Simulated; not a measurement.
## 2H-MoS2 5 layers, 2H (AA'): dipole of the cell against applied field, fitted and tested on a withheld row

System: 2H-MoS2 5 layers, 2H (AA'), 10 S and 5 Mo in the cell. Cell as run: a = 3.150, b = 3.150, c = 45.334 Å, angles 90.0, 90.0, 120.0°, 15 atoms. From the study “5-layer 2H-MoS2 (2H stacking) in a perpendicular field”.

Method: plane-wave DFT, PBE-D3(BJ), built-in PAW; response to a field along the normal, atoms held. The program's warnings: xc potential rough in thin density. Semilocal functionals give gaps that are too small, and excitons are not included. Spin-orbit coupling is left out, which matters for the bands of elements this heavy.

Computed values, one withheld:

| applied field (V/Å) | dipole of the cell (e·Å) |
| --- | --- |
| -0.1 | -0.1231 |
| 0 | 0.0000 |
| 0.1 | ? |
| 0.2 | 0.2463 |
| 0.3 | 0.3695 |

Q: Fit the rows given and predict the dipole of the cell at applied field = 0.1 V/Å.

**Law.** In a weak field the induced dipole is proportional to the field, so the points should lie on a straight line whose intercept is the permanent dipole. In symbols, p = c0 + c1 F, with dipole of the cell in e·Å.

**Fit.** Least squares on 4 rows: the means are 0.1 for F and 0.123175 for the value; the sums about the means are Sxx = 0.1 and Sxy = 0.12315. So c1 = Sxy/Sxx = 1.2315 and c0 = 0.123175 − c1 × 0.1 = 2.5000e-5.

| applied field (V/Å) | computed | fit | computed − fit |
| --- | --- | --- | --- |
| -0.1 | -0.1231 | -0.12313 | 0.00003 |
| 0 | 0.0000 | 0.00003 | -0.00003 |
| 0.2 | 0.2463 | 0.24633 | -0.00003 |
| 0.3 | 0.3695 | 0.36947 | 0.00002 |

The slope, 1.23 e Å²/V, is the response of the cell; times 14.40 eV Å it is a polarisability volume α of 17.7 Å³. Over the cell's area of 8.595 Å², 4πα/A = 25.9 Å, which in a slab model is d (1 − 1/ε).

**Prediction.** At applied field = 0.1 V/Å the law predicts 0.12318 e·Å. The computed value is 0.1231 e·Å, 0.00008 below the prediction (0.1 % of it). The row lies between fitted rows, so this is an interpolation. The miss is 3 times the rms residual of the fit, 0.00003.

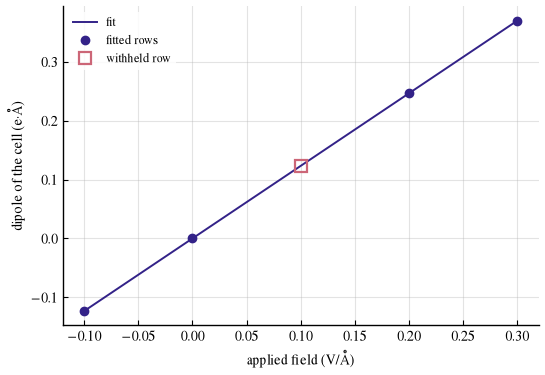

The rows, the fitted law and the withheld row.

Measured cost of this study's runs, whether or not they are used above (PBE-D3(BJ), MoS2, 15 atoms, k-mesh 18×18×1, cutoff 420 eV), all on 4 threads of Arm Neoverse V1, shared host:

| run | runs | wall time |
| --- | --- | --- |
| SCF, bands and DOS | 1 | 86 s |
| SCF and bands | 4 | 88 s to 1.7 min each |

[Hosts, paths, dates, database ids (printed as entryN), source tags and the programs' standing remarks are cut or masked in the printed files.]

[Maps of the electrostatic potential energy from the program leave out the sawtooth potential of an applied field or a dipole correction, so their vacuum need not be flat; planar profiles and work functions include it.]
